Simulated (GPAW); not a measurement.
# Screening of a field by Bi2Te3 quintuple layer monolayer, part 2 of 2

Wanted: the out-of-plane polarisability of Bi2Te3 quintuple layer monolayer.

GPAW 26.7.0; GPAW, PAW setups; layer in a repeated cell with vacuum, relaxation of atoms and in-plane cell (the session's first sound run).

So far, dipole along the normal (e·Å): step 2 (relaxing the atoms) -1.0e-3; step 3 (the slab's potential) -6.5e-4; step 4 (field on) -0.186; step 5 (In a field) -0.0929.

## 7. Field on

Level of this step: GPAW, PAW setups; slab in vacuum (GPAW).

File run.py:

```python
import json
import numpy as np
from ase import Atoms
from gpaw import GPAW, PW
from gpaw.external import ConstantElectricField

slab = Atoms(
    ['Te', 'Bi', 'Te', 'Bi', 'Te'],
    positions=[
        [-0.00000, 2.55298, 9.00000],
        [2.21094, 1.27649, 10.71829],
        [0.00000, -0.00000, 12.78066],
        [-0.00000, 2.55298, 14.84303],
        [2.21094, 1.27649, 16.56132]],
    cell=[[4.42188, -0.0, 0.0], [-2.21094, 3.82946, 0.0], [0.0, 0.0, 25.5613]],
    pbc=[True, True, False])

slab.calc = GPAW(mode=PW(400), xc='PBE', kpts={'size': (9, 9, 1), 'gamma': True},
                 occupations={'name': 'fermi-dirac', 'width': 0.05}, nbands='160%',
                 convergence={'density': 1e-05}, maxiter=200,
                 poissonsolver={'dipolelayer': 'xy'},
                 external=ConstantElectricField(0.05, [0, 0, 1]),
                 symmetry={'tolerance': 1e-3}, txt='slab.txt')
result = {}
energy = slab.get_potential_energy()
fermi = slab.calc.get_fermi_level()
v = slab.calc.get_electrostatic_potential().mean((0, 1)) - fermi
n = slab.calc.get_pseudo_density().mean((0, 1))
L = slab.cell[2, 2]
z = np.arange(len(v)) * L / len(v)
low, high = slab.positions[:, 2].min(), slab.positions[:, 2].max()
below, above = np.interp([low - 6.8, high + 6.8], z, v)
slopes = [np.interp(x, z, np.gradient(v, z)) for x in (low - 6.8, high + 6.8)]
eps = np.array([[slab.calc.get_eigenvalues(k, s) for k in range(len(slab.calc.get_ibz_k_points()))]
                for s in range(slab.calc.get_number_of_spins())]) - fermi
top, bottom = eps[eps < 0].max(), eps[eps > 0].min()
dipole = slab.get_dipole_moment()[2]
print(f'energy {energy:.4f} eV, Fermi level {fermi:.4f} eV, dipole {dipole:.5f} e A')
print(f'potential 6.8 A off the faces, from the Fermi level: lower {below:.4f} eV, upper {above:.4f} eV')
print(f'slope of the potential there: lower {slopes[0]:.5f}, upper {slopes[1]:.5f} eV/A')
print(f'nearest levels on the mesh: {top:.4f} and {bottom:.4f} eV')
print('magnetic moment', round(slab.get_magnetic_moment(), 3))
result.update(energy=energy, fermi=fermi, dipole=dipole, below=below, above=above, slopes=slopes, edges=[top, bottom],
              z=z.tolist(), v=v.tolist(), n=n.tolist(), positions=slab.positions.tolist(),
              forces=slab.get_forces(apply_constraint=False).tolist(), moments=slab.get_magnetic_moments().tolist())
json.dump(result, open('result.json', 'w'))
```

Started as:

```bash
> OMP_NUM_THREADS=1 OPENBLAS_NUM_THREADS=1 python run.py
```

What it wrote:

```text
energy -19.9900 eV, Fermi level -0.6952 eV, dipole 0.04645 e A
potential 6.8 A off the faces, from the Fermi level: lower 5.1570 eV, upper 4.6606 eV
slope of the potential there: lower 0.00007, upper -0.00007 eV/A
nearest levels on the mesh: -0.5293 and 0.4004 eV
magnetic moment 0.0
```

It took 4.1 min on 1 thread of Arm Neoverse V2, shared host; peak memory 0.52 GiB.

The electrostatic potential energy of an electron (without an applied field's), less the Fermi level, planar mean oscillates, so the rows of the table below give means over windows of 2.02 Å about each position, cut where the curve ends. Its maxima inside the range that stand out by 2 % of the span (Å: eV): 9.8: -3.30, 11.8: -0.520, 13.7: -0.615, 15.8: -3.59. Its minima: 9.1: -11.7, 10.8: -12.5, 12.8: -11.7, 14.8: -12.7, 16.5: -12.1.

Table of electrostatic potential energy of an electron (without an applied field's), less the Fermi level, planar mean by z; means over each step:

```
z (Å)  electrostatic potential energy of an electron (without an applied field's), less the Fermi level, planar mean (eV)
 1.01                                                                                                                5.13
 3.03                                                                                                                5.16
 5.05                                                                                                                5.15
 7.07                                                                                                                4.56
 9.09                                                                                                               -5.77
11.11                                                                                                               -6.14
13.13                                                                                                               -5.42
15.15                                                                                                               -7.46
17.17                                                                                                               -3.39
19.19                                                                                                                4.58
21.21                                                                                                                4.66
23.23                                                                                                                4.66
25.25                                                                                                                4.68
```

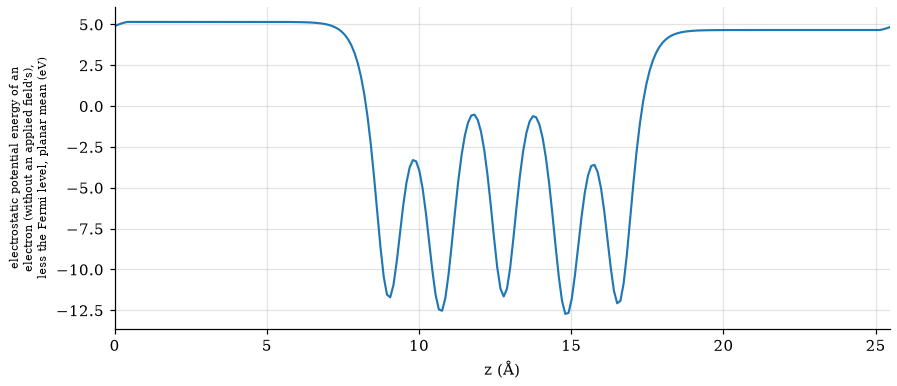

Electrostatic potential energy of an electron (without an applied field's), less the Fermi level, planar mean, plotted against z.

## 8. In a field

Changes to run.py since step 7:

```diff
@@ -21,3 +21,3 @@
                  poissonsolver={'dipolelayer': 'xy'},
-                 external=ConstantElectricField(0.05, [0, 0, 1]),
+                 external=ConstantElectricField(0.1, [0, 0, 1]),
                  symmetry={'tolerance': 1e-3}, txt='slab.txt')
```

What it wrote:

```text
energy -19.9935 eV, Fermi level -0.6956 eV, dipole 0.09287 e A
potential 6.8 A off the faces, from the Fermi level: lower 5.4056 eV, upper 4.4132 eV
slope of the potential there: lower 0.00006, upper -0.00008 eV/A
nearest levels on the mesh: -0.5291 and 0.4003 eV
magnetic moment 0.0
```

Run time: 4.5 min. Hardware: 1 thread; peak memory 0.52 GiB.

The electrostatic potential energy of an electron (without an applied field's), less the Fermi level, planar mean oscillates, so the rows of the table below give means over windows of 2.02 Å about each position, cut where the curve ends. Its maxima inside the range that stand out by 2 % of the span (Å: eV): 3.9: 5.41, 9.8: -3.16, 11.8: -0.473, 13.7: -0.662, 15.8: -3.74. Its minima: 9.1: -11.5, 10.8: -12.4, 12.8: -11.7, 14.8: -12.8, 16.5: -12.3.

The electrostatic potential energy of an electron (without an applied field's), less the Fermi level, planar mean by z; means over each step:

```csv
z (Å),"electrostatic potential energy of an electron (without an applied field's), less the Fermi level, planar mean (eV)"
1.01,5.36
3.03,5.41
5.05,5.40
7.07,4.80
9.09,-5.59
11.11,-6.06
13.13,-5.44
15.15,-7.58
17.17,-3.60
19.19,4.33
21.21,4.41
23.23,4.41
25.25,4.45
```

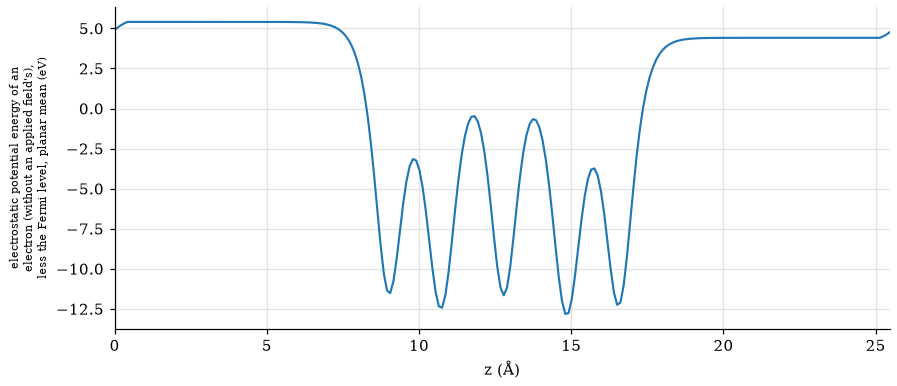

Electrostatic potential energy of an electron (without an applied field's), less the Fermi level, planar mean against z.

The dipole is now 0.0929 e Å, against -6.5e-4 in the run without a field.

## 9. In a field

Changes to run.py since step 8:

```diff
@@ -21,3 +21,3 @@
                  poissonsolver={'dipolelayer': 'xy'},
-                 external=ConstantElectricField(0.1, [0, 0, 1]),
+                 external=ConstantElectricField(0.2, [0, 0, 1]),
                  symmetry={'tolerance': 1e-3}, txt='slab.txt')
```

What it wrote:

```text
energy -20.0074 eV, Fermi level -0.6969 eV, dipole 0.18573 e A
potential 6.8 A off the faces, from the Fermi level: lower 5.9043 eV, upper 3.9195 eV
slope of the potential there: lower 0.00006, upper -0.00008 eV/A
nearest levels on the mesh: -0.5285 and 0.4000 eV
magnetic moment 0.0
```

Run time: 4.3 min. Hardware: 1 thread; peak memory 0.52 GiB.

The dipole is now 0.186 e Å, against -6.5e-4 in the run without a field.

## 10. Field on

Changes to run.py since step 9:

```diff
@@ -21,3 +21,3 @@
                  poissonsolver={'dipolelayer': 'xy'},
-                 external=ConstantElectricField(0.2, [0, 0, 1]),
+                 external=ConstantElectricField(0.3, [0, 0, 1]),
                  symmetry={'tolerance': 1e-3}, txt='slab.txt')
```

What it wrote:

```text
energy -20.0306 eV, Fermi level -0.6991 eV, dipole 0.27865 e A
potential 6.8 A off the faces, from the Fermi level: lower 6.4050 eV, upper 3.4271 eV
slope of the potential there: lower 0.00005, upper -0.00009 eV/A
nearest levels on the mesh: -0.5276 and 0.3995 eV
magnetic moment 0.0
```

Run time: 4 min. Hardware: 1 thread; peak memory 0.52 GiB.

The electrostatic potential energy of an electron (without an applied field's), less the Fermi level, planar mean oscillates, so the rows of the table below give means over windows of 2.02 Å about each position, cut where the curve ends. Its maxima inside the range that stand out by 2 % of the span (Å: eV): 3.7: 6.41, 9.8: -2.57, 11.8: -0.285, 13.7: -0.851, 15.8: -4.33. Its minima: 9.1: -10.8, 10.8: -12.0, 12.8: -11.7, 14.8: -13.2, 16.5: -13.0.

Table of electrostatic potential energy of an electron (without an applied field's), less the Fermi level, planar mean by z; means over each step:

| z (Å) | electrostatic potential energy of an electron (without an applied field's), less the Fermi level, planar mean (eV) |
| --- | --- |
| 1.01 | 6.27 |
| 3.03 | 6.40 |
| 5.05 | 6.40 |
| 7.07 | 5.77 |
| 9.09 | -4.87 |
| 11.11 | -5.73 |
| 13.13 | -5.51 |
| 15.15 | -8.04 |
| 17.17 | -4.43 |
| 19.19 | 3.35 |
| 21.21 | 3.43 |
| 23.23 | 3.43 |
| 25.25 | 3.55 |

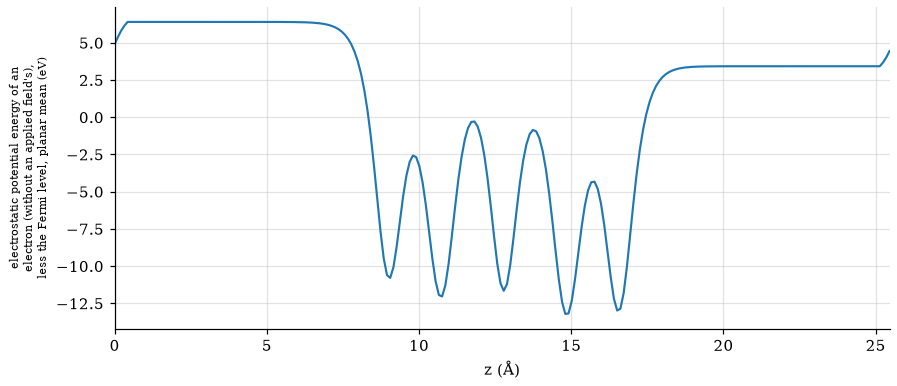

Electrostatic potential energy of an electron (without an applied field's), less the Fermi level, planar mean, plotted against z.

The dipole is now 0.279 e Å, against -6.5e-4 in the run without a field.

## 11. The series

The members are put on one axis.

This step: induced dipole against applied field (GPAW 26.7.0).

The dipole along the normal by field:

| field (V/Å) | dipole along the normal (e·Å) |
| --- | --- |
| -0.200 | -0.186 |
| -0.100 | -0.0929 |
| -0.050 | -0.0464 |
| 0.000 | -6.5e-4 |
| 0.050 | 0.0464 |
| 0.100 | 0.0929 |
| 0.200 | 0.186 |
| 0.300 | 0.279 |

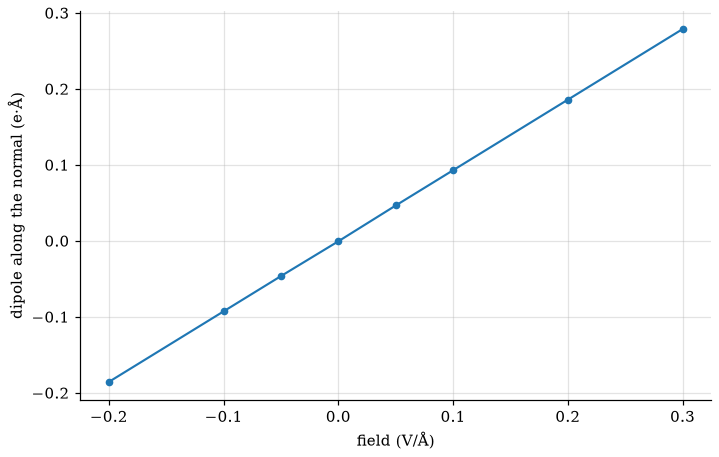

Dipole along the normal, plotted against field.

## 12. A changed run

One more run, with changed settings.

This step: GPAW, PAW setups; slab in vacuum (GPAW 26.7.0).

Changes to run.py since step 10:

```diff
@@ -4,3 +4,2 @@
 from gpaw import GPAW, PW
-from gpaw.external import ConstantElectricField
 
@@ -18,6 +17,5 @@
 slab.calc = GPAW(mode=PW(400), xc='PBE', kpts={'size': (9, 9, 1), 'gamma': True},
-                 occupations={'name': 'fermi-dirac', 'width': 0.05}, nbands='160%',
-                 convergence={'density': 1e-05}, maxiter=200,
+                 occupations={'name': 'fermi-dirac', 'width': 0.05}, nbands='100%',
+                 convergence={'density': 1e-05}, maxiter=100,
                  poissonsolver={'dipolelayer': 'xy'},
-                 external=ConstantElectricField(0.3, [0, 0, 1]),
                  symmetry={'tolerance': 1e-3}, txt='slab.txt')
```

What it wrote:

```text
ValueError: zero-size array to reduction operation minimum which has no identity
```

Wall time 46 s (1 thread); peak memory 0.27 GiB.

The run ended with an error.

The program's message: “ValueError: zero-size array to reduction operation minimum which has no identity”

The change that led to it: nbands = "100 % of the filled bands".

## 13. Results

| Property | Result |
| --- | --- |
| work function, both faces (Fermi level placed in the gap by the smearing) | 4.91 eV |
| ionisation energy from the upper face (highest filled level on the mesh) | 5.44 eV |
| electron affinity from the upper face (lowest empty Kohn-Sham level on the mesh) | 4.51 eV |
| dipole along the normal | -6.5e-4 e Å, near the numerical noise |
| induced dipole per field | 0.929 e Å per V/Å |
| out-of-plane polarisability per area, α/(ε0 A) | 9.92 Å |

**Reading.** The field induces 0.929 e Å per V/Å, a polarisable thickness α/(ε0 A) of 9.92 Å beside 7.56 Å between the outermost nuclei. A perfect conductor would give the distance between its two image planes; a dielectric of thickness t gives t(1 - 1/ε). The levels nearest the Fermi level on the mesh lie 0.930 eV apart, so the slab is gapped there: the smearing puts the Fermi level inside the gap, and from either face the ionisation energy is the work function plus 0.53 eV. Both are Kohn-Sham levels on the mesh, and semilocal gaps are too small, so the affinity tends to come out too large and the ionisation energy too small. The induced dipole is linear in the field over this range. With elements this heavy, spin-orbit coupling can move band edges by tenths of an eV. The small printed dipole stands for a step of 7.0 meV from the lower to the upper face, and the probes find -4.4 meV; values this small are near the numerical noise of both. The layer's cell and atoms come from the relaxation; spin-orbit coupling and temperature are left out.

[Logs are printed without paths, hosts, clocks, repeated set-up lines and the standing remarks that a program may print on its own settings, such as how far it seeks lower states.]

[Hosts, paths, dates, database ids (printed as entryN), source tags and the programs' standing remarks are cut or masked in the printed files.]
